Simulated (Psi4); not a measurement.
H$_{2}$O: molecular dynamics (part 1 of 2)

- system: H$_{2}$O, SMILES O
- method: PBE0/aug-cc-pVDZ, RKS (Psi4 1.11)

The geometry comes from this level: PBE0-D4/def2-TZVP (4 decimals).

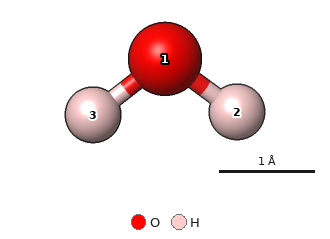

**Figure 1.** The input geometry (ball-and-stick view, seen at a tilt; atoms are numbered from 1 in the order of the input). Bond lengths as drawn: H–O 0.96 Å.

### The input (h2o_ase.py)
```python
import numpy as np
from ase.calculators.psi4 import Psi4
from ase.io import read
from ase import units
from ase.md.velocitydistribution import MaxwellBoltzmannDistribution, Stationary
from ase.md.verlet import VelocityVerlet

atoms = read('h2o.sdf')
calc = Psi4(atoms=atoms, method='pbe0', basis='aug-cc-pVDZ', memory='1600MB', num_threads=1, charge=0, multiplicity=1, label='psi4-calc')
atoms.calc = calc

MaxwellBoltzmannDistribution(atoms, temperature_K=1000.0, rng=np.random.default_rng(905))
Stationary(atoms)
dyn = VelocityVerlet(atoms, 0.25 * units.fs)
def show():
    ep, ek = atoms.get_potential_energy(), atoms.get_kinetic_energy()
    print(f'step {dyn.nsteps:3d}  Epot {ep:14.6f}  Ekin {ek:9.6f}  Etot {ep + ek:14.6f} eV  T {atoms.get_temperature():7.1f} K')
dyn.attach(show)
dyn.run(40)
```

### File h2o.sdf
```

     RDKit          3D

  3  2  0  0  0  0  0  0  0  0999 V2000
   -0.3027    0.2002   -0.1406 O   0  0  0  0  0  0  0  0  0  0  0  0
    0.4665    0.5484    0.3153 H   0  0  0  0  0  0  0  0  0  0  0  0
   -0.1638   -0.7486   -0.1747 H   0  0  0  0  0  0  0  0  0  0  0  0
  2  1  1  0
  3  1  1  0
M  END
$$$$
```

Hardware: 1 thread of Intel Xeon @ 2.90GHz (Ice Lake), 64 GiB of memory available, shared host.

Launch command:
```bash
python h2o_ase.py
```

### Output
```
gradient() will perform analytic gradient computation.

   => Loading Basis Set <=

    Name: AUG-CC-PVDZ
    Role: ORBITAL
    Keyword: BASIS

         ---------------------------------------------------------
                                   SCF
                              RKS Reference
                        1 Threads,   1525 MiB Core
         ---------------------------------------------------------

  ==> Geometry <==

    Molecular point group: c1
    Full point group: C1

    Geometry (in Angstrom), charge = 0, multiplicity = 1:

       Center              X                  Y                   Z               Mass
    ------------   -----------------  -----------------  -----------------  -----------------
         O           -0.036552702827     0.033908199149    -0.043960478222    15.994914619570
         H            0.781546380021     0.271489956885     0.453057464070     1.007825032230
         H           -0.201428460602    -0.809637683875     0.244627226532     1.007825032230

  Running in c1 symmetry.

  Rotational constants: A =     27.15735  B =     15.20730  C =      9.74846 [cm^-1]
  Rotational constants: A = 814156.94478  B = 455903.39129  C = 292251.40068 [MHz]
  Nuclear repulsion =    9.320045460937262

  Charge       = 0
  Multiplicity = 1
  Electrons    = 10
  Nalpha       = 5
  Nbeta        = 5

  ==> Algorithm <==

  SCF Algorithm Type is DF.
  DIIS enabled.
  MOM disabled.
  Fractional occupation disabled.
  Guess Type is SAD.
  Energy threshold   = 1.00e-08
  Density threshold  = 1.00e-08
  Integral threshold = 1.00e-12

  ==> Primary Basis <==

  Basis Set: AUG-CC-PVDZ
    Blend: AUG-CC-PVDZ
    Number of shells: 19
    Number of basis functions: 41
    Number of Cartesian functions: 43
    Spherical Harmonics?: true
    Max angular momentum: 2

  ==> DFT Potential <==

   => LibXC <=

    Version 7.1.2

   => Composite Functional: PBE0 <=

    PBE0 Hyb-GGA Exchange-Correlation Functional

    Deriv               =              1
    GGA                 =           TRUE
    Meta                =          FALSE

    Exchange Hybrid     =           TRUE
    MP2 Hybrid          =          FALSE

   => Exchange Functionals <=

    0.7500   Perdew, Burke & Ernzerhof

   => Exact (HF) Exchange <=

    0.2500               HF

   => Correlation Functionals <=

    1.0000   Perdew, Burke & Ernzerhof

   => LibXC Density Thresholds  <==

    XC_HYB_GGA_XC_PBEH:  1.00E-15

   => Molecular Quadrature <=

    Radial Scheme          =       TREUTLER
    Pruning Scheme         =           NONE
    Nuclear Scheme         =       TREUTLER

    Blocking Scheme        =         OCTREE
    BS radius alpha        =              1
    Pruning alpha          =              1
    Radial Points          =             75
    Spherical Points       =            302
    Total Points           =          66750
    Total Blocks           =            546
    Max Points             =            256
    Max Functions          =             41
    Weights Tolerance      =       1.00E-15

   => Loading Basis Set <=

    Name: (AUG-CC-PVDZ AUX)
    Role: JKFIT
    Keyword: DF_BASIS_SCF

  ==> Integral Setup <==

  DFHelper Memory: AOs need 0.002 GiB; user supplied 1.038 GiB.
  SCF_SUBTYPE=INCORE selected. In-core MEM_DF algorithm will be used.
  Using in-core AOs.

  ==> MemDFJK: Density-Fitted J/K Matrices <==

    J tasked:                   Yes
    K tasked:                   Yes
    wK tasked:                   No
    Memory [MiB]:              1062
    Algorithm:                 Core
    Schwarz Cutoff:           1E-12
    Mask sparsity (%):       0.0000
    Fitting Condition:        1E-10

   => Auxiliary Basis Set <=

  Basis Set: (AUG-CC-PVDZ AUX)
    Blend: AUG-CC-PVDZ-JKFIT
    Number of shells: 52
    Number of basis functions: 150
    Number of Cartesian functions: 171
    Spherical Harmonics?: true
    Max angular momentum: 3

  Cached 100.0% of DFT collocation blocks in 0.080 [GiB].

  Minimum eigenvalue in the overlap matrix is 2.3931743207E-03.
  Reciprocal condition number of the overlap matrix is 4.1931735799E-04.
    Using symmetric orthogonalization.

  ==> Pre-Iterations <==

  SCF Guess: Superposition of Atomic Densities via on-the-fly atomic UHF (no occupation information).

   -------------------------
    Irrep   Nso     Nmo
   -------------------------
     A         41      41
   -------------------------
    Total      41      41
   -------------------------

  ==> Iterations <==

                           Total Energy        Delta E     RMS |[F,P]|

   @DF-RKS iter SAD:   -75.96984918823226   -7.59698e+01   0.00000e+00
   @DF-RKS iter   1:   -76.19264718620774   -2.22798e-01   1.60580e-02 ADIIS/DIIS
   @DF-RKS iter   2:   -75.92182170486457    2.70825e-01   2.54663e-02 ADIIS/DIIS
   @DF-RKS iter   3:   -76.35555728571963   -4.33736e-01   6.94351e-04 ADIIS/DIIS
   @DF-RKS iter   4:   -76.35578954036679   -2.32255e-04   1.18955e-04 ADIIS/DIIS
   @DF-RKS iter   5:   -76.35579797045445   -8.43009e-06   1.28798e-05 DIIS
   @DF-RKS iter   6:   -76.35579807364782   -1.03193e-07   1.17945e-06 DIIS
   @DF-RKS iter   7:   -76.35579807481956   -1.17174e-09   1.56856e-07 DIIS
   @DF-RKS iter   8:   -76.35579807483789   -1.83320e-11   3.75154e-08 DIIS
   @DF-RKS iter   9:   -76.35579807483900   -1.10845e-12   3.50122e-09 DIIS
  Energy and wave function converged.

  ==> Post-Iterations <==

   Electrons on quadrature grid:
      Ntotal   =    9.9999998302 ; deviation = -1.698e-07

    Orbital Energies [Eh]
    ---------------------

    Doubly Occupied:

       1A    -19.229024     2A     -1.056727     3A     -0.552826
       4A     -0.416283     5A     -0.334684

    Virtual:

       6A     -0.011644     7A      0.033418     8A      0.112024
       9A      0.131629    10A      0.144108    11A      0.169075
      12A      0.192322    13A      0.243783    14A      0.293207
      15A      0.303570    16A      0.333652    17A      0.457759
      18A      0.514204    19A      0.548975    20A      0.639147
      21A      0.766135    22A      0.918528    23A      0.932956
      24A      0.966122    25A      1.079901    26A      1.218509
      27A      1.235086    28A      1.350049    29A      1.765313
      30A      1.765688    31A      1.882706    32A      2.110146
      33A      2.159972    34A      2.358457    35A      2.447409
      36A      2.689119    37A      3.304647    38A      3.325682
      39A      3.337363    40A      3.634105    41A      3.959262

    Final Occupation by Irrep:
              A
    DOCC [     5 ]
    NA   [     5 ]
    NB   [     5 ]

  @DF-RKS Final Energy:   -76.35579807483900

   => Energetics <=

    Nuclear Repulsion Energy =              9.3200454609372620
    One-Electron Energy =                -123.1666996460659220
    Two-Electron Energy =                  44.5129413898362074
    DFT Exchange-Correlation Energy =      -7.0220852795465456
    Empirical Dispersion Energy =           0.0000000000000000
    VV10 Nonlocal Energy =                  0.0000000000000000
    Total Energy =                        -76.3557980748390008

Computation Completed

Properties will be evaluated at   0.000000,   0.000000,   0.000000 [a0]

Properties computed using the SCF density matrix

 Multipole Moments:

 ------------------------------------------------------------------------------------
     Multipole            Electronic (a.u.)      Nuclear  (a.u.)        Total (a.u.)
 ------------------------------------------------------------------------------------

 L = 1.  Multiply by 2.5417464519 to convert [e a0] to [Debye]
 Dipole X            :         -0.1439838            0.5436672            0.3996834
 Dipole Y            :          0.1122223           -0.5043341           -0.3921118
 Dipole Z            :         -0.1627348            0.6538469            0.4911120
 Magnitude           :                                                    0.7447748

 ------------------------------------------------------------------------------------

	total time  =          1 seconds =       0.02 minutes

         ------------------------------------------------------------
                                   SCF GRAD
         ------------------------------------------------------------

  ==> Geometry <==

    Molecular point group: c1
    Full point group: C1

    Geometry (in Angstrom), charge = 0, multiplicity = 1:

       Center              X                  Y                   Z               Mass
    ------------   -----------------  -----------------  -----------------  -----------------
         O           -0.036552702827     0.033908199149    -0.043960478222    15.994914619570
         H            0.781546380021     0.271489956885     0.453057464070     1.007825032230
         H           -0.201428460602    -0.809637683875     0.244627226532     1.007825032230

  Nuclear repulsion =    9.320045460937262

  ==> Basis Set <==

  Basis Set: AUG-CC-PVDZ
    Blend: AUG-CC-PVDZ
    Number of shells: 19
    Number of basis functions: 41
    Number of Cartesian functions: 43
    Spherical Harmonics?: true
    Max angular momentum: 2

  ==> DFJKGrad: Density-Fitted SCF Gradients <==

    Gradient:                    1
    J tasked:                  Yes
    K tasked:                  Yes
    wK tasked:                  No
    Integrals threads:           1
    Memory [MiB]:             1144
    Schwarz Cutoff:          1E-12
    Fitting Condition:       1E-10

   => Auxiliary Basis Set <=

  Basis Set: (AUG-CC-PVDZ AUX)
    Blend: AUG-CC-PVDZ-JKFIT
    Number of shells: 52
    Number of basis functions: 150
    Number of Cartesian functions: 171
    Spherical Harmonics?: true
    Max angular momentum: 3

  ==> DFT Potential <==

   => LibXC <=

    Version 7.1.2

   => Composite Functional: PBE0 <=

    PBE0 Hyb-GGA Exchange-Correlation Functional

    Deriv               =              1
    GGA                 =           TRUE
    Meta                =          FALSE

    Exchange Hybrid     =           TRUE
    MP2 Hybrid          =          FALSE

   => Exchange Functionals <=

    0.7500   Perdew, Burke & Ernzerhof

   => Exact (HF) Exchange <=

    0.2500               HF

   => Correlation Functionals <=

    1.0000   Perdew, Burke & Ernzerhof

   => LibXC Density Thresholds  <==

    XC_HYB_GGA_XC_PBEH:  1.00E-15

   => Molecular Quadrature <=

    Radial Scheme          =       TREUTLER
    Pruning Scheme         =           NONE
    Nuclear Scheme         =       TREUTLER

    Blocking Scheme        =         OCTREE
    BS radius alpha        =              1
    Pruning alpha          =              1
    Radial Points          =             75
    Spherical Points       =            302
    Total Points           =          66750
    Total Blocks           =            546
    Max Points             =            256
    Max Functions          =             41
    Weights Tolerance      =       1.00E-15

  -Total Gradient:
     Atom            X                  Y                   Z
    ------   -----------------  -----------------  -----------------
       1       -0.035497376504    -0.067821618362     0.006534631228
       2        0.019044391084     0.001860189392     0.013363337777
       3        0.016451455575     0.065956565172    -0.019896739092

	total time  =          1 seconds =       0.02 minutes
```

### Standard output
```
step   0  Epot   -2077.859369  Ekin  0.280576  Etot   -2077.578793 eV  T   723.5 K
step   1  Epot   -2077.853239  Ekin  0.274464  Etot   -2077.578775 eV  T   707.8 K
step   2  Epot   -2077.836766  Ekin  0.258123  Etot   -2077.578643 eV  T   665.6 K
step   3  Epot   -2077.812166  Ekin  0.233763  Etot   -2077.578403 eV  T   602.8 K
step   4  Epot   -2077.783314  Ekin  0.205228  Etot   -2077.578086 eV  T   529.2 K
step   5  Epot   -2077.755226  Ekin  0.177473  Etot   -2077.577753 eV  T   457.7 K
step   6  Epot   -2077.733118  Ekin  0.155638  Etot   -2077.577480 eV  T   401.4 K
step   7  Epot   -2077.721238  Ekin  0.143901  Etot   -2077.577337 eV  T   371.1 K
step   8  Epot   -2077.721809  Ekin  0.144449  Etot   -2077.577360 eV  T   372.5 K
step   9  Epot   -2077.734476  Ekin  0.156935  Etot   -2077.577541 eV  T   404.7 K
step  10  Epot   -2077.756444  Ekin  0.178618  Etot   -2077.577826 eV  T   460.6 K
step  11  Epot   -2077.783267  Ekin  0.205125  Etot   -2077.578142 eV  T   529.0 K
step  12  Epot   -2077.809959  Ekin  0.231538  Etot   -2077.578420 eV  T   597.1 K
step  13  Epot   -2077.832050  Ekin  0.253435  Etot   -2077.578615 eV  T   653.6 K
step  14  Epot   -2077.846320  Ekin  0.267610  Etot   -2077.578710 eV  T   690.1 K
step  15  Epot   -2077.851095  Ekin  0.272386  Etot   -2077.578709 eV  T   702.4 K
step  16  Epot   -2077.846190  Ekin  0.267558  Etot   -2077.578632 eV  T   690.0 K
step  17  Epot   -2077.832635  Ekin  0.254131  Etot   -2077.578504 eV  T   655.3 K
step  18  Epot   -2077.812306  Ekin  0.233958  Etot   -2077.578348 eV  T   603.3 K
step  19  Epot   -2077.787580  Ekin  0.209397  Etot   -2077.578182 eV  T   540.0 K
step  20  Epot   -2077.761036  Ekin  0.183015  Etot   -2077.578021 eV  T   472.0 K
step  21  Epot   -2077.735237  Ekin  0.157363  Etot   -2077.577873 eV  T   405.8 K
step  22  Epot   -2077.712543  Ekin  0.134795  Etot   -2077.577748 eV  T   347.6 K
step  23  Epot   -2077.694977  Ekin  0.117326  Etot   -2077.577651 eV  T   302.6 K
step  24  Epot   -2077.684101  Ekin  0.106512  Etot   -2077.577589 eV  T   274.7 K
step  25  Epot   -2077.680912  Ekin  0.103345  Etot   -2077.577567 eV  T   266.5 K
step  26  Epot   -2077.685766  Ekin  0.108178  Etot   -2077.577588 eV  T   279.0 K
step  27  Epot   -2077.698328  Ekin  0.120676  Etot   -2077.577651 eV  T   311.2 K
step  28  Epot   -2077.717570  Ekin  0.139815  Etot   -2077.577755 eV  T   360.6 K
step  29  Epot   -2077.741817  Ekin  0.163923  Etot   -2077.577895 eV  T   422.7 K
step  30  Epot   -2077.768840  Ekin  0.190780  Etot   -2077.578060 eV  T   492.0 K
step  31  Epot   -2077.796003  Ekin  0.217762  Etot   -2077.578241 eV  T   561.6 K
step  32  Epot   -2077.820460  Ekin  0.242039  Etot   -2077.578421 eV  T   624.2 K
step  33  Epot   -2077.839413  Ekin  0.260830  Etot   -2077.578582 eV  T   672.6 K
step  34  Epot   -2077.850427  Ekin  0.271727  Etot   -2077.578700 eV  T   700.7 K
step  35  Epot   -2077.851803  Ekin  0.273057  Etot   -2077.578747 eV  T   704.2 K
step  36  Epot   -2077.842978  Ekin  0.264277  Etot   -2077.578700 eV  T   681.5 K
step  37  Epot   -2077.824857  Ekin  0.246310  Etot   -2077.578548 eV  T   635.2 K
step  38  Epot   -2077.799991  Ekin  0.221694  Etot   -2077.578297 eV  T   571.7 K
step  39  Epot   -2077.772417  Ekin  0.194434  Etot   -2077.577983 eV  T   501.4 K
step  40  Epot   -2077.747097  Ekin  0.169428  Etot   -2077.577668 eV  T   436.9 K
```

Cost: the Psi4 run behind this (3 atoms in its input) took 66 s on one thread of Intel Xeon Platinum 8375C (Ice Lake). The machine was shared with other jobs, which can slow a run.
